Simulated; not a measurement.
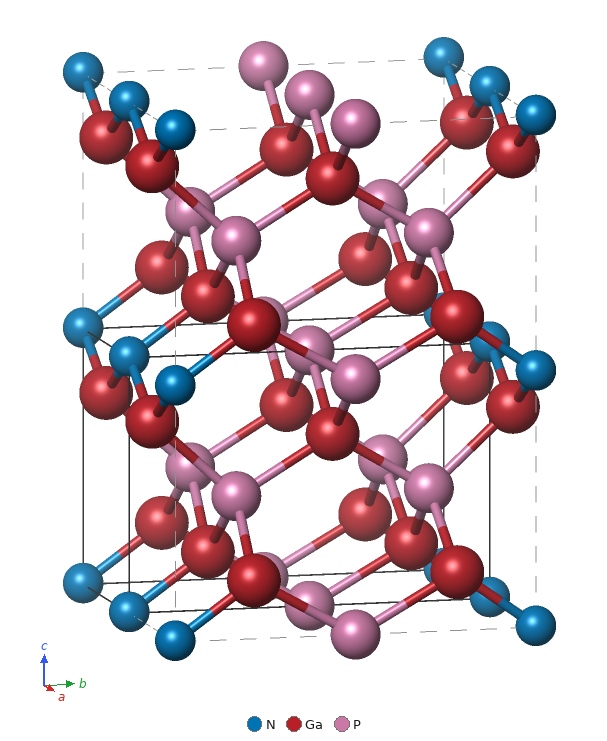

Ball-and-stick drawing of the structure, looking slightly off an axis. The drawing covers 2×1×2 cells, and the solid lines enclose one conventional unit cell.

Ga4P3N, space group Pmm2 (No. 25), a = 3.69 Å, b = 7.43 Å, c = 5.16 Å, α = 90.00°, β = 90.00°, γ = 90.00°.

Results below were computed with an electronic-structure code, difference of finished runs, DFT, HSE06, plane waves, PAW; the settings were plane-wave cutoff 420 eV.

**What does the calculation say: metal or gapped?**

A semiconductor at this level, with a gap of 0.71 eV.

The model was built from a structure type filled with these elements by a generator (whether the compound takes this form wasn't checked). Earlier steps of the study may have refined or changed the cell and positions. The program was used for an electronic-structure calculation on it.
